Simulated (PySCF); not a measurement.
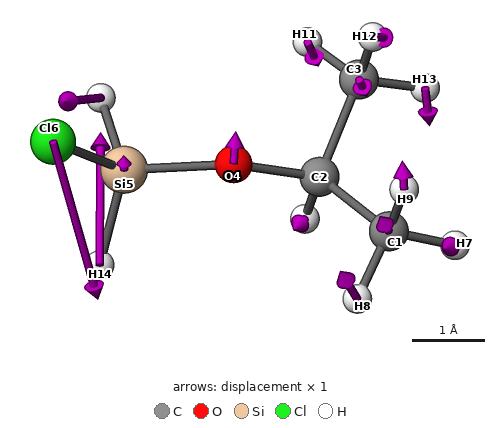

A relaxation of C3H9ClOSi. The starting structure is drawn; purple arrows show the displacements, at their true length. The two geometries are superimposed by the best rigid fit.

Style: ball-and-stick. Shown at a tilt.

The start comes from GFN2-xTB.

All numbers below come from PBE0-D3(BJ)/def2-SVP geometry optimisation, gas phase in PySCF 2.14.0, density-fitted response routines. 

### What happened in the run?

The Cl atom moves most after the best rigid fit: 2.67 Å. By element the largest moves are Cl 2.67 Å, H 2.15 Å, O 0.47 Å, C 0.43 Å, Si 0.24 Å. Among the contacts that change: Cl–Si 1.995 → 2.073 Å, O–Si 1.609 → 1.646 Å, H–Si 1.461 → 1.489 Å, C–O 1.408 → 1.426 Å. Bond angles that change, for instance: O–Si–Cl 102.4° → 110.2°, C–O–Si 131.2° → 125.2°, O–Si–H 112.6° → 106.9°. Among other motions, groups turn about O–Si by about 125°. Over 32 geometry steps the energy falls by 0.265 eV. Largest force component: 1.3 eV/Å at the start, 0.021 eV/Å at the end.

The PBE0-D3(BJ)/def2-SVP geometry optimisation behind this (15 atoms in its input) took 4.2 min of wall time on one thread (processor not recorded).
